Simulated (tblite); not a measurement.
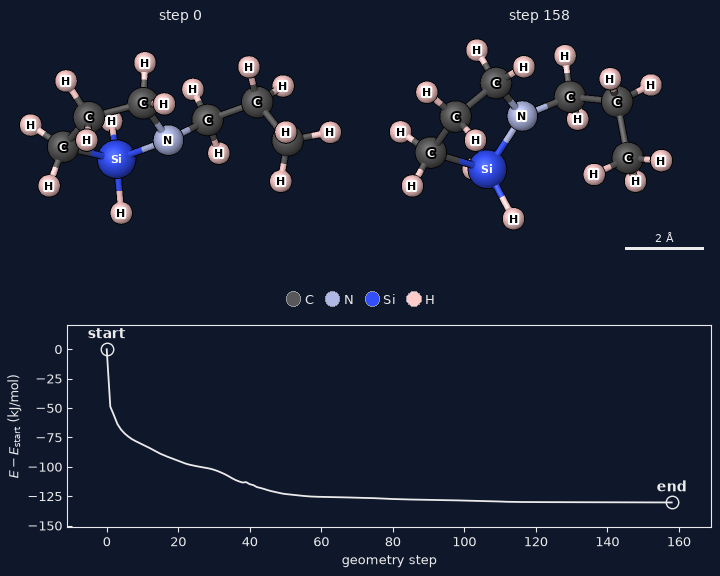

First and last geometry of a relaxation of C$_{6}$H$_{15}$NSi, with the history of the run. A ball-and-stick model, seen from a free direction.

The calculation used GFN2-xTB geometry optimisation, gas phase in tblite. 

What do the curves and the structures tell?

Answer. It converged. The atom that moves furthest after the best rigid fit is an H atom (1.88 Å). By element the largest moves are H 1.88 Å, N 0.76 Å, C 0.70 Å, Si 0.45 Å. Some distances before and after: N–Si 1.818 → 1.711 Å, C–C 1.465 → 1.526 Å, C–Si 1.849 → 1.898 Å, C–C 1.489 → 1.535 Å. Among the angles between lasting bonds that change: C–N–Si 103.6° → 127.1°, C–N–Si 102.8° → 114.7°, Si–C–H 106.3° → 114.7°. Among other motions, torsion angles change about C–C by about 40°, C–Si by about 35°, C–C by about 35°. Over 158 geometry steps the energy falls by 130.2 kJ/mol.

| step | E − E(0), kJ/mol |
| --- | --- |
| 0 | 0.00 |
| 1 | -48.72 |
| 2 | -56.01 |
| 3 | -63.62 |
| 4 | -68.28 |
| 5 | -71.56 |
| 6 | -74.13 |
| 7 | -76.32 |
| 8 | -77.99 |
| 9 | -79.47 |
| 10 | -80.92 |
| 18 | -92.56 |
| 26 | -99.93 |
| 33 | -106.19 |
| 41 | -115.49 |
| 49 | -122.62 |
| 57 | -125.17 |
| 65 | -125.80 |
| 72 | -126.36 |
| 80 | -127.31 |
| 88 | -127.92 |
| 96 | -128.34 |
| 103 | -128.84 |
| 111 | -129.58 |
| 119 | -129.91 |
| 127 | -129.99 |
| 135 | -130.04 |
| 142 | -130.10 |
| 150 | -130.19 |
| 158 | -130.25 |

The GFN2-xTB geometry optimisation behind this (23 atoms in its input) took 3.1 s (wall time) on one thread of Intel Xeon at 2.7 GHz, with a peak memory of 0.18 GiB. The host was shared with other jobs, which can slow a run.
